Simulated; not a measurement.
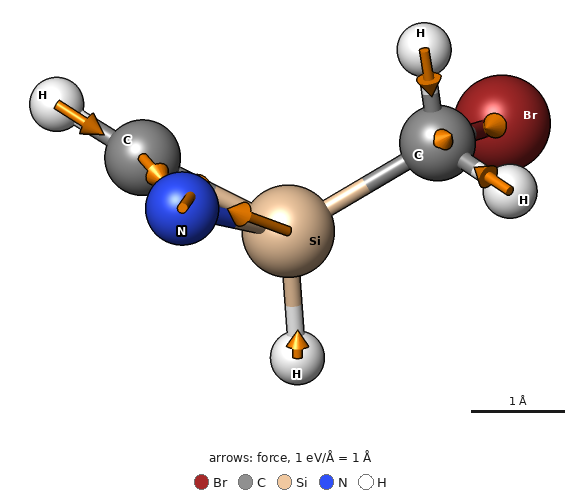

Starting geometry of C₂H₄BrNSi with the computed forces as orange arrows. A ball-and-stick model, seen at a tilt.

The start comes from PBE-D4/def2-SVP.

Theory: RKS PBE0-D4/def2-TZVP.

Input file:
```yaml
crystal:
  periodic: [false, false, false]
  atoms:
    - {symbol: Br, position_ang: [1.621793, -1.667435, -1.574129]}
    - {symbol: C, position_ang: [1.327209, -0.324491, -0.159791]}
    - {symbol: Si, position_ang: [-0.486324, -0.343632, 0.343230]}
    - {symbol: C, position_ang: [-1.593846, 1.016707, -0.072449]}
    - {symbol: N, position_ang: [-1.136269, 1.205581, 1.117918]}
    - {symbol: H, position_ang: [1.622918, 0.661908, -0.565305]}
    - {symbol: H, position_ang: [2.007900, -0.590248, 0.672440]}
    - {symbol: H, position_ang: [-0.976018, -1.641625, 0.888005]}
    - {symbol: H, position_ang: [-2.298862, 1.636936, -0.667120]}
basis:
  gaussian: {orbitals: def2-TZVP}
hamiltonian: {xc: pbe0, dispersion: d4}
relax: {f_tol: 0.005, max_steps: 150}
```

Launched with:
```bash
dft run in.yaml --threads 4 --pin off --events-out ev --progress --plain --max-ram 10444MiB
```

**Is this structure relaxed? If not, where do the atoms go?**

It isn't relaxed: the largest force vector, on N5, is 1.41 eV/Å. The final displacements follow the starting forces only in part (cosine between the two patterns 0.52). The atom that moves furthest after the best rigid fit is Br1 (0.079 Å). By element the largest moves are Br 0.079 Å, H 0.062 Å, N 0.037 Å, Si 0.035 Å, C 0.024 Å. Among the contacts that change: Si3–N5 1.850 → 1.792 Å, Si3–C4 1.803 → 1.772 Å, Br1–C2 1.972 → 1.950 Å, C2–H6 1.107 → 1.088 Å. Bond angles that change, for instance: Si3–C4–H9 159.1° → 161.4°. After 5 accepted moves (6 points after the start) the energy has fallen by 0.071 eV. The largest force component goes from 1.2 to 0.0036 eV/Å. The line search rejected the trial step at point 4 of the run, counted from 0.

The PBE0-D4/def2-TZVP relaxation behind this (9 atoms in its input) took 29 s of wall time on 4 threads of Intel Xeon Platinum 8259CL. The host was shared, so the time is rough. The program was a development build.
